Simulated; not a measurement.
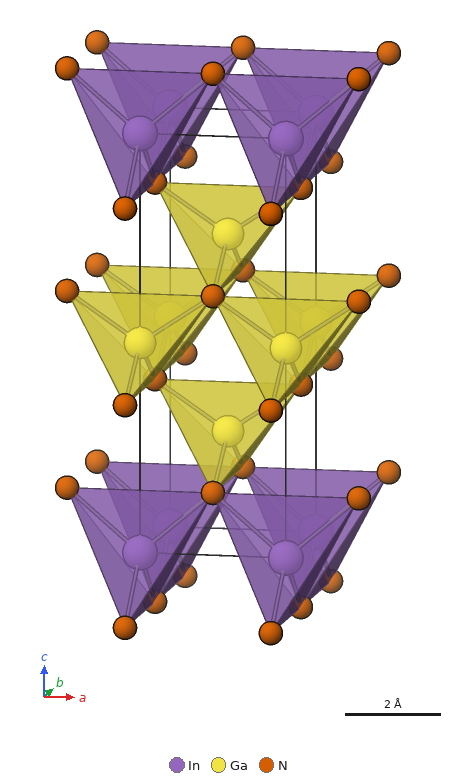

Figure 1. The structure as given in the input (polyhedral view of the cell of the calculation, seen slightly off an axis; polyhedra are completed across the faces of the cell). An atom can appear more than once, as a periodic image.

## Single-point calculation, with input and output: InGa$_{3}$N$_{4}$

InGa$_{3}$N$_{4}$ (8 atoms in the cell), computed with DFT, PBE, dispersion d4, plane waves, PAW, no spin polarisation.

The structure was made by a generator, so it may or may not be a known phase.

**Input file**
```yaml
crystal:
  lattice:
    - [3.1537745134, 0.0, 0.0]
    - [0.0, 3.1537745134, 0.0]
    - [0.0, 0.0, 9.022133367]
  atoms:
    - { symbol: In, position: [0.0, 0.0, 0.0] }
    - { symbol: Ga, position: [0.5, 0.5, 0.2647863045] }
    - { symbol: Ga, position: [0.0, 0.0, 0.5] }
    - { symbol: Ga, position: [0.5, 0.5, 0.7352136955] }
    - { symbol: "N", position: [0.5, 0.0, 0.148422715] }
    - { symbol: "N", position: [0.0, 0.5, 0.3824796429] }
    - { symbol: "N", position: [0.5, 0.0, 0.6175203571] }
    - { symbol: "N", position: [0.0, 0.5, 0.851577285] }
basis:
  ecutwfc: 420
kpoints:
  mp_grid: { grid: [8, 8, 4] }
hamiltonian:
  xc: pbe
  dispersion: d4
scf:
  occupations: { method: gaussian, width: 0.02 }
  mixing: { preconditioner: kerker_dos }
output:
  forces: true
  eigenvalues: true
  stress: true
```

Hardware: 4 threads of Intel Xeon (Granite Rapids), 192 GiB of memory available, shared host.

Run as:
```bash
dft run input.yaml --threads 4 --pin off --max-ram 8192MiB --backend cpu --events-out ev --progress --plain --runs-dir out
```

**The program's output**
```
Engine: dft, x86_64-unknown-linux-gnu
Pseudopotentials: kind: paw
Pseudopotential: In, paw, valence charge 13, recommended cutoff 420 eV (normal), In.paw
Pseudopotential: Ga, paw, valence charge 13, recommended cutoff 420 eV (normal), Ga.paw
Pseudopotential: N, paw, valence charge 5, recommended cutoff 420 eV (normal), N.paw
Functional definition: PBE
  parameter kappa = 0.804
  parameter beta = 0.06672455060314922
  exchange = pbe_x(kappa = kappa, mu = beta*pi^2/3)
  correlation = pbe_c(beta = beta)
Crystal: 8 atoms, lattice volume = 89.737 Å³
Basis set: ecut = 420 eV, 1735 PW (Γ), exchange–correlation on 48×48×128 points (8 copies of the dense FFT grid, shifted against one another)
Bands: 44, of which v1, the nominal top of the filled ones, is band 36 counted from 1 (35 counted from 0)
Symmetry: 8 space group operations
Space group: P-4m2 (ITA 115), of the structure as read, at distance tolerance 4.5e-5 Å
k-points: 45 of 256 (time reversal used)
Non-local potential: In, projectors of the file, l = 0: 2, l = 1: 2, l = 2: 2, l = 3: 2
Non-local potential: Ga, projectors of the file, l = 0: 2, l = 1: 2, l = 2: 3, l = 3: 1
Non-local potential: N, projectors of the file, l = 0: 2, l = 1: 2, l = 2: 1
PAW form: soft (Blöchl's): semilocal exchange-correlation on the pseudo side does not see the compensation charge
PAW one-centre angular grid: In, 590 points (default); XC on 64 Gauss nodes
PAW one-centre angular grid: Ga, 590 points (default); XC on 64 Gauss nodes
PAW one-centre angular grid: N, 110 points (default); XC on 64 Gauss nodes
Initial density: superposition of atomic densities (neutral atoms: chi_scale 0, normalization atom), corrected by the library's trained network
Initial wavefunctions: pseudopotential atomic-orbital guess
Functional: x = pbe(κ = 0.804, μ = 0.2195149727645171), c = pbe(β = 0.06672455060314922)
SCF iter   1: F=—  HF=-18487.460646 eV  |F-HF|=—  |Δ(HF+E_count)|=         —  Δρ=1.77e-3  dr2=7.35e-3  ethr=1.77e-3  ⟨swp⟩=6.6  Hψ=7637  notcnv=0
SCF iter   2: F=—  HF=-18487.461828 eV  |F-HF|=—  |Δ(HF+E_count)|=   1.18e-3  Δρ=2.17e-3  dr2=1.03e-2  ethr=1.02e-5  ⟨swp⟩=2.7  Hψ=4227  notcnv=0  defer=152
SCF iter   3: F=—  HF=-18487.459790 eV  |F-HF|=—  |Δ(HF+E_count)|=   2.04e-3  Δρ=4.63e-4  dr2=1.21e-4  ethr=1.02e-5  ⟨swp⟩=2.3  Hψ=2541  notcnv=0  defer=152
SCF iter   4: F=—  HF=-18487.459951 eV  |F-HF|=—  |Δ(HF+E_count)|=   1.62e-4  Δρ=1.44e-4  dr2=1.26e-5  ethr=1.68e-7  ⟨swp⟩=2.0  Hψ=3411  notcnv=0  defer=107
automatic band count: iteration 4 solves 43 bands in place of 44: the levels show a gap, and the empty bands left out lie too high to hold charge; the band table lists the bands solved (type scf.n_extra_bands for more)
SCF iter   5: F=—  HF=-18487.459931 eV  |F-HF|=—  |Δ(HF+E_count)|=   1.99e-5  Δρ=3.96e-5  dr2=9.17e-7  ethr=1.75e-8  ⟨swp⟩=2.0  Hψ=3419  notcnv=0  defer=107
SCF iter   6: F=—  HF=-18487.459932 eV  |F-HF|=—  |Δ(HF+E_count)|=   9.24e-7  Δρ=1.39e-5  dr2=1.48e-7  ethr=1.39e-10  ⟨swp⟩=9.8  Hψ=8913  notcnv=0
SCF iter   7: F=-18487.459932 eV  HF=-18487.459932 eV  |F-HF|=1.11e-9  |Δ(HF+E_count)|=   5.05e-9  Δρ=3.59e-6  dr2=5.94e-9  ethr=1.39e-10  ⟨swp⟩=4.0  Hψ=6654  notcnv=0
SCF 1 converged in 7 iterations: F = -18487.459932 eV  dr2 = 5.94e-9
  greatest PAW one-centre occupation: 0.995 electrons in one spin orbital (limit 2), on the Ga atom at site 1 (counted from 0), in its partial waves of l = 2
```

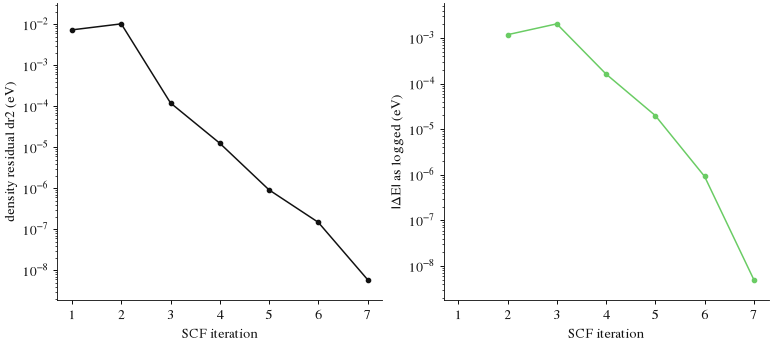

Figure 2. Convergence of the self-consistent field: density residual dr2 and size of the energy change against the SCF iteration. The residual falls almost steadily, with no more than small rises.

```
SCF converged after 7 iterations
Free energy (F): -18487.459932 eV
Harris-Foulkes:  -18487.459932 eV  (|F-HF|=1.11e-9)
Internal energy: -18487.459932 eV  (E = F + TS)
E sigma→0 (E₀):  -18487.459932 eV
Fermi energy:    12.043005 eV
--- Per-component energies (eV) ---
  E_band       = 86.562848
  E_kinetic    = 1132.535942
  E_local      = -6948.761768  (includes V_loc(G=0)·N_el)
  E_nonlocal   = 1839.922166
  E_hartree    = 3142.494581
  E_xc         = -666.923981
  E_vxc        = -585.203609  (∫ρ·V_xc dr)
  E_paw        = -10645.745242  (= ΣΔE_a)
  E_vpaw       = -1636.919305  (= ΣTr[D̂ρ^β])
  E_aug_tail   = 0.000062  (compensation charges beyond the density's cutoff)
  E_ewald      = -6337.666556
  E_disp       = -3.315135  (pairwise vdW)
  E_smearing   = -0.000000  (= −TS)
  E_closure    = 0.000000  (closes the sum)
  Σ components = -18487.459932   (vs F -18487.459932, Δ=0.00e0)
--- Forces (eV/Å), atoms counted from 1 ---
  atom   1  In     0.00000000     0.00000000     0.00000000
  atom   2  Ga     0.00000000     0.00000000     0.01814354
  atom   3  Ga     0.00000000     0.00000000     0.00000000
  atom   4  Ga     0.00000000     0.00000000    -0.01814354
  atom   5  N     -0.00000000     0.00000000    -0.00001602
  atom   6  N     -0.00000000     0.00000000     0.00617874
  atom   7  N     -0.00000000     0.00000000    -0.00617874
  atom   8  N     -0.00000000     0.00000000     0.00001602
  max |Σ_I F_I| component: 3.90e-18 eV/Å
--- Stress (GPa, compression-positive) ---
       20.601353       0.000000      -0.000000
        0.000000      20.601353       0.000000
       -0.000000       0.000000      20.655196
  P = ⅓ Tr σ = 20.6193 GPa (206.193 kbar)
--- Band table (eV; the first three rows and the last of 45) ---
  k-point 0: bands = ["-5.2038", "-4.5840", "-4.2727", "-4.0579", "-2.4328", "-2.3377", "-2.3377", "-2.2537", "-2.1838", "-2.1625", "-2.1625", "-2.1227", "-2.1227", "-2.1074", "-1.9307", "-1.9089", "-1.9043", "-1.9043", "-1.8647", "-1.8323", "-1.8177", "-1.7661", "-1.7092", "-0.1305", "4.9818", "7.7183", "7.9362", "8.2407", "8.2407", "9.4655", "9.4655", "9.9581", "9.9581", "11.1341", "11.3774", "11.3774", "12.7084", "14.7238", "15.6830", "15.8966", "18.1697", "18.9229", "19.1634"]
  k-point 1: bands = ["-5.1663", "-4.6712", "-4.2492", "-4.0424", "-2.4360", "-2.3244", "-2.3244", "-2.2444", "-2.2214", "-2.2214", "-2.2059", "-2.1342", "-2.0609", "-2.0609", "-1.9499", "-1.9207", "-1.9207", "-1.9173", "-1.9070", "-1.8705", "-1.8276", "-1.7671", "-1.3759", "-0.3431", "5.2587", "6.8894", "8.3134", "8.3134", "8.7762", "9.1580", "9.1580", "10.3094", "10.3094", "10.6114", "11.2561", "11.2561", "13.2303", "14.7454", "15.3827", "15.7328", "18.1710", "18.7928", "19.7543"]
  k-point 2: bands = ["-5.1165", "-4.7608", "-4.2347", "-4.0275", "-2.4394", "-2.2944", "-2.2944", "-2.2726", "-2.2726", "-2.2369", "-2.2188", "-2.1692", "-2.0120", "-2.0120", "-1.9564", "-1.9483", "-1.9483", "-1.9338", "-1.9045", "-1.8759", "-1.8236", "-1.7681", "-0.9364", "-0.7542", "5.7999", "6.1650", "8.4232", "8.4232", "8.9164", "8.9164", "9.7070", "9.7206", "10.6472", "10.6472", "11.0468", "11.0468", "13.8551", "14.5704", "15.0783", "15.5973", "18.1739", "18.7744", "20.5166"]
  k-point 44: bands = ["-4.1719", "-4.1719", "-3.9949", "-3.9949", "-2.3736", "-2.1881", "-2.1834", "-2.1685", "-2.0589", "-2.0589", "-2.0047", "-2.0047", "-1.9605", "-1.9524", "-1.9408", "-1.8749", "-1.8658", "-1.8647", "-1.7183", "-1.7031", "-0.1066", "-0.1066", "0.3210", "0.3210", "4.7242", "4.8514", "4.9964", "6.4021", "7.5553", "7.7491", "7.7491", "7.9040", "7.9040", "7.9489", "8.0580", "8.1538", "15.5413", "15.5413", "16.0709", "16.0709", "18.5381", "19.0052", "19.4731"]
```

**Summary**

```csv
quantity,value
outcome,converged
space group (tolerance 0.01 Å),P-4m2 (115)
electrons treated,72
free energy,−18487.4599 eV
Fermi energy,12.043 eV
gap on the k-point mesh,1.33 eV
pressure,20.62 GPa
largest force (length of the vector),0.018 eV/Å
wall time,2.5 s (CPU time 9.2 s)
peak memory,0.49 GiB
```

Settings chosen away from the usual ones: hamiltonian.dispersion set to d4; scf.mixing.preconditioner set to kerker_dos. The cell is under a pressure of 21 GPa at this level, so it is not at its equilibrium volume.
